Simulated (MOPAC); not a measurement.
**TaHO2F2 (SMILES [O]=[Ta]([OH])([F])[F]) at PM6-D3**

Aim: the adiabatic ionisation energy of TaHO2F2 at PM6-D3, from 2 runs. 

The calculation is run with MOPAC 23.2.5.

## 1. Starting point

TaHO2F2 has 6 atoms, charge 0, and is taken as a singlet. SMILES: `[O]=[Ta]([OH])([F])[F]`. All atoms were displaced at random from a relaxed shape. The run starts from this shape.

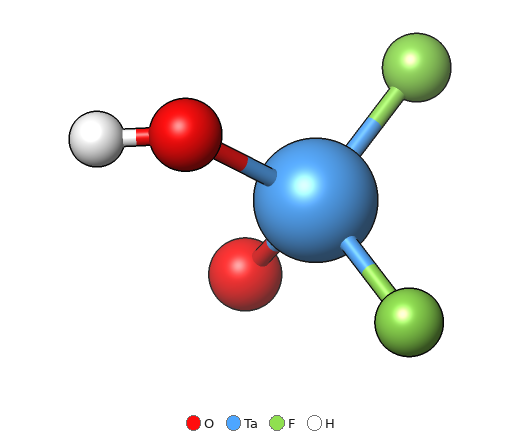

The structure, seen from a chosen angle (oxygen red, tantalum blue, fluorine green, hydrogen white).

## 2. A geometry optimisation at PM6-D3

job.mop

```
PM6-D3 PRECISE EF DISP CYCLES=300 GNORM=0.02 GRADIENTS AUX(PRECISION=6) THREADS=1
F2HO2Ta, PM6-D3

O     -1.547135    -0.006486     0.904688
Ta    -0.306896     0.116429    -0.290987
O      1.338240    -0.341916     0.520800
F     -0.687416    -1.109709    -1.663225
F     -0.258860     1.891746    -0.887783
H      1.525093    -0.610944     1.400345
```

Command:

```console
$ mopac job.mop
```

job.out:

```text
MOPAC v23.2.5
PM6-D3 CALCULATION RESULTS

 *  PM6-D3     - CORRECT DISPERSION USING D3 METHOD
 *  PRECISE    - TIGHTER CRITERIA TO BE USED
 *  EF         - USE EF ROUTINE FOR MINIMUM SEARCH
 *  THREADS=1  - MULTI-THREADING NOT USED
 *  CYCLES=    - DO A MAXIMUM OF 300 STEPS
 *  GNORM      - EXIT WHEN GRADIENT NORM DROPS BELOW 0.020
 *  AUX        - OUTPUT AUXILIARY INFORMATION
 *  GRADIENTS  - ALL GRADIENTS TO BE PRINTED
 *  DISP       - PRINT DISPERSION AND HYDROGEN BOND ENERGIES
PM6-D3 PRECISE EF DISP CYCLES=300 GNORM=0.02 GRADIENTS AUX(PRECISION=6) THREADS=1
 F2HO2Ta, PM6-D3

   ATOM   CHEMICAL          X               Y               Z
  NUMBER   SYMBOL      (ANGSTROMS)     (ANGSTROMS)     (ANGSTROMS)

     1       O         -1.54713500  *  -0.00648600  *   0.90468800  *
     2      Ta         -0.30689600  *   0.11642900  *  -0.29098700  *
     3       O          1.33824000  *  -0.34191600  *   0.52080000  *
     4       F         -0.68741600  *  -1.10970900  *  -1.66322500  *
     5       F         -0.25886000  *   1.89174600  *  -0.88778300  *
     6       H          1.52509300  *  -0.61094400  *   1.40034500  *

          CARTESIAN COORDINATES

    NO.       ATOM           X           Y           Z

     1         O         -1.5471     -0.0065      0.9047
     2        Ta         -0.3069      0.1164     -0.2910
     3         O          1.3382     -0.3419      0.5208
     4         F         -0.6874     -1.1097     -1.6632
     5         F         -0.2589      1.8917     -0.8878
     6         H          1.5251     -0.6109      1.4003

           Empirical Formula: H O2 Ta F2  =     6 atoms

      MOLECULAR POINT GROUP   :   C1

      RHF CALCULATION, NO. OF DOUBLY OCCUPIED LEVELS = 16

          Geometry optimization using EF

          DIAGONAL MATRIX USED AS START HESSIAN

 CYCLE:     1 TIME:   0.008 TIME LEFT:  2.00D  GRAD.:   158.785 HEAT: -340.8526
 CYCLE:     2 TIME:   0.008 TIME LEFT:  2.00D  GRAD.:    77.636 HEAT: -346.7649
 CYCLE:     3 TIME:   0.000 TIME LEFT:  2.00D  GRAD.:    70.284 HEAT: -348.0514
 CYCLE:     4 TIME:   0.004 TIME LEFT:  2.00D  GRAD.:    58.971 HEAT: -350.1983
 CYCLE:     5 TIME:   0.004 TIME LEFT:  2.00D  GRAD.:    48.882 HEAT: -351.8258
 CYCLE:     6 TIME:   0.004 TIME LEFT:  2.00D  GRAD.:    51.238 HEAT: -353.3233
 CYCLE:     7 TIME:   0.004 TIME LEFT:  2.00D  GRAD.:    28.544 HEAT: -354.2263
 CYCLE:     8 TIME:   0.000 TIME LEFT:  2.00D  GRAD.:    25.733 HEAT: -355.0627
 CYCLE:     9 TIME:   0.004 TIME LEFT:  2.00D  GRAD.:    12.370 HEAT: -355.3943
 CYCLE:    10 TIME:   0.004 TIME LEFT:  2.00D  GRAD.:     7.730 HEAT: -355.5587
 CYCLE:    11 TIME:   0.004 TIME LEFT:  2.00D  GRAD.:     7.726 HEAT: -355.6710
 CYCLE:    12 TIME:   0.000 TIME LEFT:  2.00D  GRAD.:     5.876 HEAT: -355.7664
 CYCLE:    13 TIME:   0.004 TIME LEFT:  2.00D  GRAD.:     6.140 HEAT: -355.8681
 CYCLE:    14 TIME:   0.004 TIME LEFT:  2.00D  GRAD.:     6.663 HEAT: -355.9958
 CYCLE:    15 TIME:   0.004 TIME LEFT:  2.00D  GRAD.:     4.935 HEAT: -356.0861
 CYCLE:    16 TIME:   0.004 TIME LEFT:  2.00D  GRAD.:     2.205 HEAT: -356.1279
 CYCLE:    17 TIME:   0.000 TIME LEFT:  2.00D  GRAD.:     1.315 HEAT: -356.1376
 CYCLE:    18 TIME:   0.004 TIME LEFT:  2.00D  GRAD.:     0.927 HEAT: -356.1407
 CYCLE:    19 TIME:   0.004 TIME LEFT:  2.00D  GRAD.:     0.800 HEAT: -356.1426
 CYCLE:    20 TIME:   0.000 TIME LEFT:  2.00D  GRAD.:     0.852 HEAT: -356.1443
 CYCLE:    21 TIME:   0.004 TIME LEFT:  2.00D  GRAD.:     0.699 HEAT: -356.1459
 CYCLE:    22 TIME:   0.004 TIME LEFT:  2.00D  GRAD.:     0.656 HEAT: -356.1475
 CYCLE:    23 TIME:   0.004 TIME LEFT:  2.00D  GRAD.:     0.714 HEAT: -356.1490
 CYCLE:    24 TIME:   0.000 TIME LEFT:  2.00D  GRAD.:     0.523 HEAT: -356.1501
 CYCLE:    25 TIME:   0.004 TIME LEFT:  2.00D  GRAD.:     0.264 HEAT: -356.1506
 CYCLE:    26 TIME:   0.004 TIME LEFT:  2.00D  GRAD.:     0.204 HEAT: -356.1508
 CYCLE:    27 TIME:   0.004 TIME LEFT:  2.00D  GRAD.:     0.183 HEAT: -356.1509
 CYCLE:    28 TIME:   0.000 TIME LEFT:  2.00D  GRAD.:     0.116 HEAT: -356.1510
 CYCLE:    29 TIME:   0.004 TIME LEFT:  2.00D  GRAD.:     0.081 HEAT: -356.1510
 CYCLE:    30 TIME:   0.004 TIME LEFT:  2.00D  GRAD.:     0.043 HEAT: -356.1510
 CYCLE:    31 TIME:   0.004 TIME LEFT:  2.00D  GRAD.:     0.038 HEAT: -356.1510
 CYCLE:    32 TIME:   0.000 TIME LEFT:  2.00D  GRAD.:     0.052 HEAT: -356.1510
 CYCLE:    33 TIME:   0.004 TIME LEFT:  2.00D  GRAD.:     0.046 HEAT: -356.1510
 CYCLE:    34 TIME:   0.004 TIME LEFT:  2.00D  GRAD.:     0.006 HEAT: -356.1510

     GRADIENT =  0.00597 IS LESS THAN CUTOFF =  0.02000

 -------------------------------------------------------------------------------
 PM6-D3 PRECISE EF DISP CYCLES=300 GNORM=0.02 GRADIENTS AUX(PRECISION=6) THREADS=1
 F2HO2Ta, PM6-D3

     GEOMETRY OPTIMISED USING EIGENVECTOR FOLLOWING (EF).
     SCF FIELD WAS ACHIEVED

                              PM6-D3 CALCULATION

          FINAL HEAT OF FORMATION =       -356.15102 KCAL/MOL =   -1490.13586 KJ/MOL

          TOTAL ENERGY            =     -38672.82008 KCAL/MOL = ELECTRONIC ENERGY + CORE-CORE REPULSION
          ENERGY OF ATOMS         =      38317.49773 KCAL/MOL
                              SUM =       -355.32235 KCAL/MOL
          DISPERSION ENERGY       =         -0.82807 KCAL/MOL
          H-BOND ENERGY           =         -0.00060 KCAL/MOL
                              SUM =       -356.15102 KCAL/MOL = FINAL HEAT OF FORMATION

          TOTAL ENERGY            =      -1677.01220 EV
          ELECTRONIC ENERGY       =      -3774.02778 EV
          CORE-CORE REPULSION     =       2097.01558 EV
          COSMO AREA              =        108.79 SQUARE ANGSTROMS
          COSMO VOLUME            =         96.44 CUBIC ANGSTROMS

          GRADIENT NORM           =          0.00597          =       0.00244 PER ATOM
          IONIZATION POTENTIAL    =         10.850992 EV
          HOMO LUMO ENERGIES (EV) =        -10.851  0.290
          NO. OF FILLED LEVELS    =         16
          MOLECULAR WEIGHT        =        251.9514         POINT GROUP:  Cs

          MOLECULAR DIMENSIONS (Angstroms)

            Atom       Atom       Distance
            H     6    F     4     3.86801
            F     5    F     4     3.06770
            H     6    O     1     1.90733

          SCF CALCULATIONS        =         36

          WALL-CLOCK TIME         =      0.117 SECONDS
          COMPUTATION TIME        =      0.084 SECONDS

       FINAL  POINT  AND  DERIVATIVES

   PARAMETER     ATOM    TYPE            VALUE        GRADIENT
      1          1  O    CARTESIAN X    -1.427321      0.000244  KCAL/ANGSTROM
      2          1  O    CARTESIAN Y     0.020798     -0.000143  KCAL/ANGSTROM
      3          1  O    CARTESIAN Z     0.709743     -0.001506  KCAL/ANGSTROM
      4          2 Ta    CARTESIAN X    -0.255632      0.003284  KCAL/ANGSTROM
      5          2 Ta    CARTESIAN Y     0.132672     -0.001189  KCAL/ANGSTROM
      6          2 Ta    CARTESIAN Z    -0.391910      0.001371  KCAL/ANGSTROM
      7          3  O    CARTESIAN X     1.162836     -0.000069  KCAL/ANGSTROM
      8          3  O    CARTESIAN Y    -0.358041     -0.001498  KCAL/ANGSTROM
      9          3  O    CARTESIAN Z     0.700318      0.000304  KCAL/ANGSTROM
     10          4  F    CARTESIAN X    -0.807249     -0.002930  KCAL/ANGSTROM
     11          4  F    CARTESIAN Y    -1.280873      0.001089  KCAL/ANGSTROM
     12          4  F    CARTESIAN Z    -1.512452     -0.000935  KCAL/ANGSTROM
     13          5  F    CARTESIAN X    -0.324543     -0.001220  KCAL/ANGSTROM
     14          5  F    CARTESIAN Y     1.997622     -0.000047  KCAL/ANGSTROM
     15          5  F    CARTESIAN Z    -0.666137     -0.000235  KCAL/ANGSTROM
     16          6  H    CARTESIAN X     1.865127      0.000691  KCAL/ANGSTROM
     17          6  H    CARTESIAN Y    -0.589588      0.001787  KCAL/ANGSTROM
     18          6  H    CARTESIAN Z     1.197168      0.001002  KCAL/ANGSTROM

   ATOM   CHEMICAL          X               Y               Z
  NUMBER   SYMBOL      (ANGSTROMS)     (ANGSTROMS)     (ANGSTROMS)

     1       O         -1.42732067  *   0.02079840  *   0.70974313  *
     2      Ta         -0.25563180  *   0.13267204  *  -0.39190994  *
     3       O          1.16283636  *  -0.35804121  *   0.70031806  *
     4       F         -0.80724885  *  -1.28087344  *  -1.51245181  *
     5       F         -0.32454318  *   1.99762224  *  -0.66613739  *
     6       H          1.86512716  *  -0.58958772  *   1.19716840  *

                             CARTESIAN COORDINATES

   1    O       -1.427320669     0.020798399     0.709743134
   2   Ta       -0.255631800     0.132672041    -0.391909945
   3    O        1.162836361    -0.358041213     0.700318060
   4    F       -0.807248848    -1.280873440    -1.512451812
   5    F       -0.324543184     1.997622238    -0.666137388
   6    H        1.865127157    -0.589587723     1.197168399

           Empirical Formula: H O2 Ta F2  =     6 atoms

      MOLECULAR POINT GROUP   :   Cs

                  EIGENVALUES
 -36.90093 -36.39084 -29.89522 -27.02820 -17.67391 -16.17922 -16.02747 -14.74310
 -14.19888 -12.56960 -11.93615 -11.63414 -11.49087 -11.29267 -11.19931 -10.85099
   0.29002   3.91612   3.91833   4.29905   4.64271   5.56831   6.91640  44.86892
  44.95038  44.97256

              NET ATOMIC CHARGES AND DIPOLE CONTRIBUTIONS

  ATOM NO.   TYPE          CHARGE      No. of ELECS.   s-Pop       p-Pop       d-Pop
    1          O          -0.125485        6.1255     1.76111     4.36438
    2         Ta           1.380246        3.6198     0.75209     0.01214     2.85552
    3          O          -0.558522        6.5585     1.60753     4.95099
    4          F          -0.501553        7.5016     1.94657     5.55499
    5          F          -0.501542        7.5015     1.94657     5.55497
    6          H           0.306856        0.6931     0.69314
 DIPOLE           X         Y         Z       TOTAL
 POINT-CHG.     1.522    -0.768     2.108     2.711
 HYBRID         0.486    -0.030    -0.161     0.513
 SUM            2.007    -0.798     1.947     2.908

          ATOMIC ORBITAL ELECTRON POPULATIONS

     Atom    s        px        py        pz      x^2-y^2     xz        z^2       yz        xy
    1  O   1.76111   1.40882   1.51617   1.43938
    2 Ta   0.75209   0.00481   0.00279   0.00454   0.53824   0.49188   0.64065   0.57829   0.60646
    3  O   1.60753   1.52577   1.74877   1.67645
    4  F   1.94657   1.88434   1.81695   1.85370
    5  F   1.94657   1.88615   1.78487   1.88395
    6  H   0.69314

 *                    *
 * JOB ENDED NORMALLY *
 *                    *

 TOTAL JOB TIME:             0.12 SECONDS

 == MOPAC DONE ==
```

Wall time 0.14 s (1 thread of Intel Xeon Platinum 8375C at 2.90GHz (Ice Lake), shared host).

Step by step:

```tsv
step	energy from the first frame kept (eV)	largest force (eV/Å)
0	0.0000	5.4389
2	-0.3122	1.9349
4	-0.4758	1.3643
6	-0.5799	0.6178
8	-0.6306	0.3155
10	-0.6426	0.2128
12	-0.6511	0.1827
14	-0.6606	0.1168
16	-0.6628	0.0302
18	-0.6630	0.0187
20	-0.6632	0.0196
22	-0.6633	0.0204
24	-0.6634	0.0073
26	-0.6634	0.0049
28	-0.6634	0.0024
30	-0.6634	0.0010
32	-0.6634	0.0013
33	-0.6634	0.0002
```

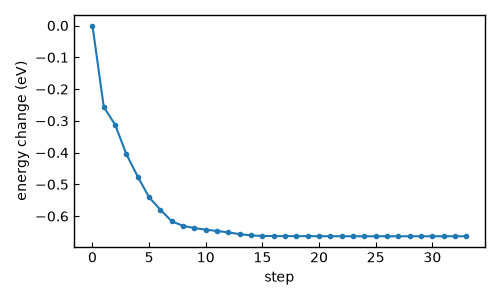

Energy along the run.

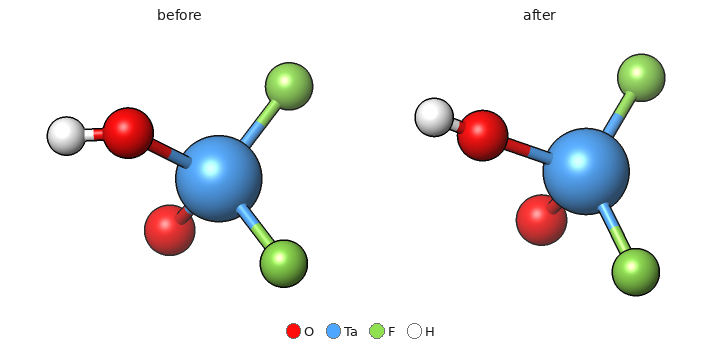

Before and after, at one scale.

After the run. Bond lengths: O1–Ta2 1.612 Å, Ta2–O3 1.856 Å, Ta2–F4 1.886 Å, Ta2–F5 1.886 Å, O3–H6 0.891 Å. Angles: O1–Ta2–O3 97.8°, O1–Ta2–F4 98.1°, O1–Ta2–F5 98.1°, O3–Ta2–F4 112.0°, O3–Ta2–F5 112.0°, F4–Ta2–F5 130.1°, Ta2–O3–H6 177.7°.

## 3. The doublet cation: a geometry optimisation at PM6-D3

mol.mop

```
DISP CHARGE=1 GNORM=0.05 CYCLES=300 PM6-D3 AUX(PRECISION=6) T=10M THREADS=1


O     -1.427321 +1     0.020798 +1     0.709743 +1
Ta    -0.255632 +1     0.132672 +1    -0.391910 +1
O      1.162836 +1    -0.358041 +1     0.700318 +1
F     -0.807249 +1    -1.280873 +1    -1.512452 +1
F     -0.324543 +1     1.997622 +1    -0.666137 +1
H      1.865127 +1    -0.589588 +1     1.197168 +1
```

Command:

```console
$ mopac mol.mop
```

mol.out, shortened:

```text
MOPAC v23.2.5
PM6-D3 CALCULATION RESULTS
[...]
 *  GNORM      - EXIT WHEN GRADIENT NORM DROPS BELOW 0.050
[...]
           Empirical Formula: H O2 Ta F2  =     6 atoms
      MOLECULAR POINT GROUP   :   Cs
[...]
 CYCLE:     1 TIME:   0.012 TIME LEFT: 10.00M  GRAD.:   108.956 HEAT: -120.5631
[...]
 CYCLE:    36 TIME:   0.000 TIME LEFT: 10.00M  GRAD.:     0.032 HEAT: -128.0271
[...]
     SCF FIELD WAS ACHIEVED
[...]
                              SUM =       -128.02711 KCAL/MOL = FINAL HEAT OF FORMATION
          TOTAL ENERGY            =      -1667.12043 EV
          ELECTRONIC ENERGY       =      -3797.28172 EV
          CORE-CORE REPULSION     =       2130.16129 EV
          COSMO AREA              =        109.82 SQUARE ANGSTROMS
          COSMO VOLUME            =         97.81 CUBIC ANGSTROMS
          GRADIENT NORM           =          0.03246          =       0.01325 PER ATOM
          IONIZATION POTENTIAL    =         16.302689 EV
          ALPHA SOMO LUMO (EV)    =        -16.873 -5.830
          BETA  SOMO LUMO (EV)    =        -16.303 -8.586
          NO. OF ALPHA ELECTRONS  =         16
          NO. OF BETA  ELECTRONS  =         15
          MOLECULAR WEIGHT        =        251.9514         POINT GROUP:  Cs
[...]
              NET ATOMIC CHARGES AND DIPOLE CONTRIBUTIONS
  ATOM NO.   TYPE          CHARGE      No. of ELECS.   s-Pop       p-Pop       d-Pop
    1          O           0.127701        5.8723     1.79134     4.08096
    2         Ta           1.395919        3.6041     0.69358     0.01191     2.89859
    3          O          -0.163647        6.1636     1.71735     4.44629
    4          F          -0.353426        7.3534     1.94107     5.41236
    5          F          -0.353617        7.3536     1.94108     5.41254
    6          H           0.347070        0.6529     0.65293
 DIPOLE           X         Y         Z       TOTAL
 POINT-CHG.     3.582    -1.829     5.048     6.454
 HYBRID         0.396    -0.026    -0.126     0.416
 SUM            3.978    -1.855     4.922     6.595
[...]
                    (S**2)  =    0.818245
[...]
 * JOB ENDED NORMALLY *
[...]
```

Wall time 0.16 s (1 thread of Intel Xeon Platinum 8375C at 2.90GHz (Ice Lake), shared host).

The path in brief:

```tsv
step	energy from the first frame kept (eV)	largest force (eV/Å)
0	0.0000	3.3025
2	-0.1940	0.8008
4	-0.2253	0.3980
6	-0.2384	0.5344
8	-0.2673	0.3800
10	-0.3078	0.2713
12	-0.3169	0.1099
14	-0.3207	0.0809
16	-0.3217	0.0430
18	-0.3230	0.0991
20	-0.3235	0.0168
22	-0.3235	0.0109
24	-0.3236	0.0175
26	-0.3237	0.0077
28	-0.3237	0.0031
30	-0.3237	0.0047
32	-0.3237	0.0018
34	-0.3237	0.0029
35	-0.3237	0.0008
```

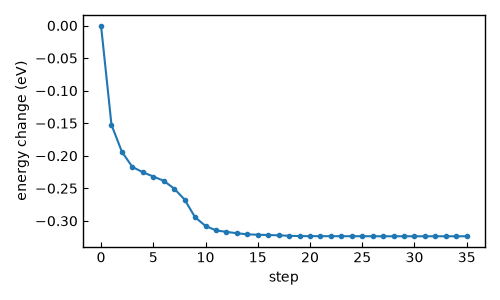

Energy along the run.

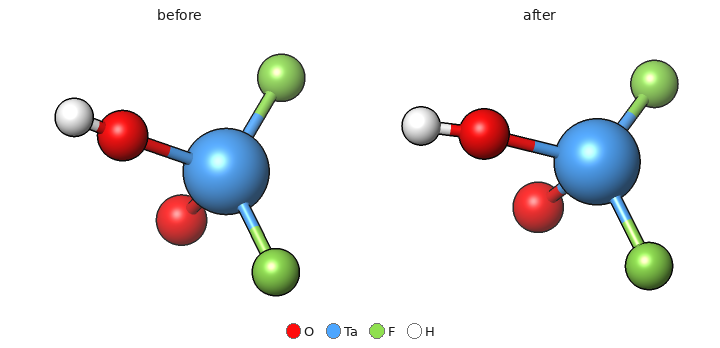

Before and after, at one scale.

After the run. Bond lengths: O1–Ta2 1.648 Å, Ta2–O3 1.868 Å, Ta2–F4 1.837 Å, Ta2–F5 1.837 Å, O3–H6 0.973 Å. Angles: O1–Ta2–O3 81.1°, O1–Ta2–F4 94.6°, O1–Ta2–F5 94.6°, O3–Ta2–F4 119.3°, O3–Ta2–F5 119.4°, F4–Ta2–F5 121.3°, Ta2–O3–H6 167.8°.

## 4. Summary of results

At PM6-D3:

```
                                                               quantity            value
                                 run 1, PM6-D3: total energy at the end     -61.62906 Eh
                                           run 1, PM6-D3: dipole moment           2.91 D
                                             run 1, PM6-D3: HOMO energy        -10.85 eV
                                             run 1, PM6-D3: LUMO energy          0.29 eV
                                           run 1, PM6-D3: HOMO–LUMO gap         11.14 eV
                                       run 1, PM6-D3: dispersion energy     -3.46 kJ/mol
                                       run 1, PM6-D3: heat of formation  -356.2 kcal/mol
                                doublet cation: total energy at the end     -61.26555 Eh
                             doublet cation: HOMO energy (over α and β)        -16.30 eV
                             doublet cation: LUMO energy (over α and β)         -8.59 eV
                                      doublet cation: dispersion energy     -3.41 kJ/mol
                                      doublet cation: heat of formation  -128.0 kcal/mol
                                                   doublet cation: ⟨S²⟩            0.818
adiabatic ionisation energy (to the doublet cation, no zero-point term)         9.892 eV
```

The adiabatic ionisation energy (to the doublet cation, no zero-point term) is 9.89 eV (954 kJ/mol). The optimisation (run 1, PM6-D3) took 33 steps and changed the energy by -0.663 eV. The optimisation (doublet cation) took 35 steps and changed the energy by -0.324 eV.
